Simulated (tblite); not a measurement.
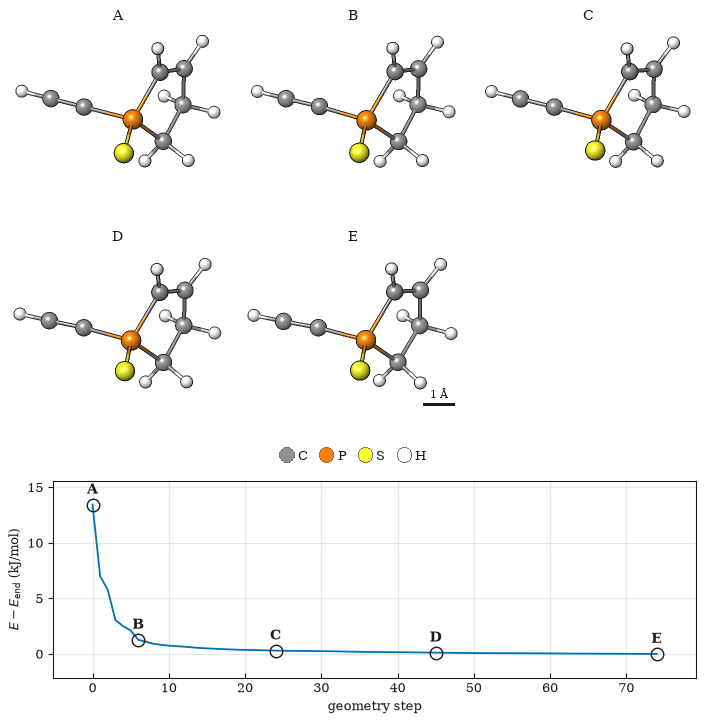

Frames of a relaxation of C6H7PS, marked on the history of the run. The picture is a ball-and-stick view, seen at a tilt.

Computed with GFN2-xTB geometry optimisation, gas phase (tblite). 

Describe the path.

After 74 geometry steps the energy has fallen by 13.4 kJ/mol. An H atom moves most after the best rigid fit: 0.18 Å. By element the largest moves are H 0.18 Å, S 0.13 Å, C 0.11 Å, P 0.09 Å. Among the contacts that change: C–P 1.763 → 1.815 Å, C–P 1.814 → 1.851 Å, C–P 1.804 → 1.771 Å, C–C 1.350 → 1.327 Å. Among the angles between lasting bonds that change: C–C–P 179.1° → 171.3°, S–P–C 126.0° → 119.7°, C–P–S 109.9° → 114.0°. Cost: 0.81 s on 1 thread of Arm Neoverse N1, on a shared host. From step 0 to 6: the P atom moves most (0.05 Å), energy −12.2 kJ/mol. From step 6 to 24: the S atom moves most (0.09 Å), energy −0.98 kJ/mol. From step 24 to 45: an H atom moves most (0.08 Å), energy −0.18 kJ/mol. From step 45 to 74: an H atom moves most (0.08 Å), energy −0.12 kJ/mol.
